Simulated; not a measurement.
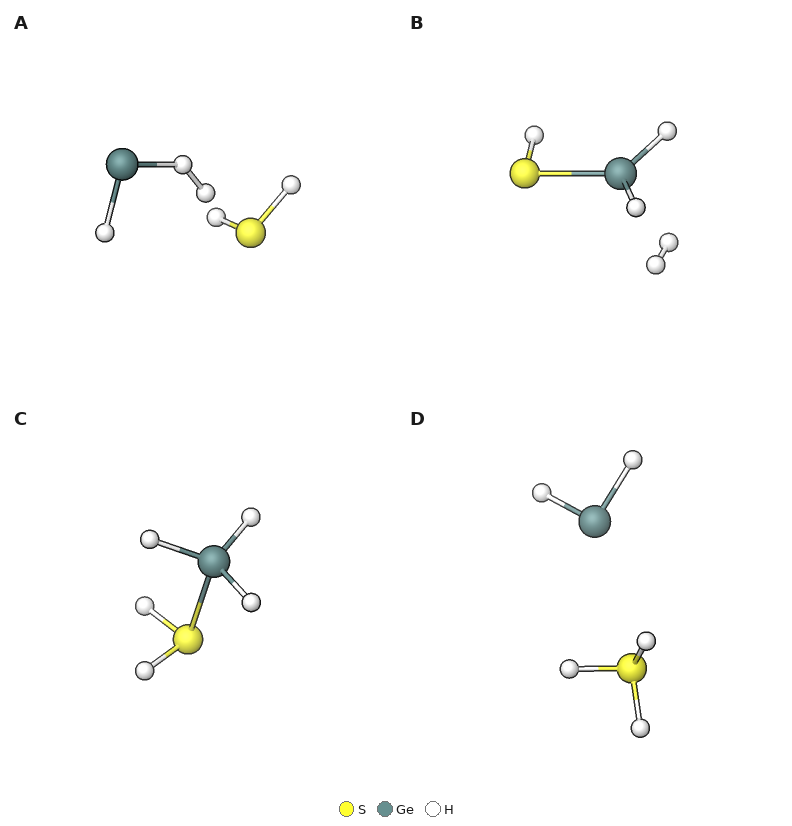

4 stationary structures of one formula. Charge +1, singlet. Geometries: PBE0-D4/def2-TZVP. Electronic energies: RHF-CCSD(T) (frozen core)/def2-TZVPP, without zero-point energy. No frequency run is at hand to confirm each as a minimum. Each is one conformer, not always the lowest.

### Rank them by energy, lowest first.

C is lowest (Cs); B lies 86.9 kJ/mol above it, A lies 232.2 kJ/mol above it, D lies 244.5 kJ/mol above it.

Run times: 4 timed runs behind this (CCSD(T)/def2-TZVPP; inputs of 7 atoms) took 50 to 59 s of wall time each, on 2 threads of AMD EPYC. The hosts were shared, so the times are rough. The program was a development build.
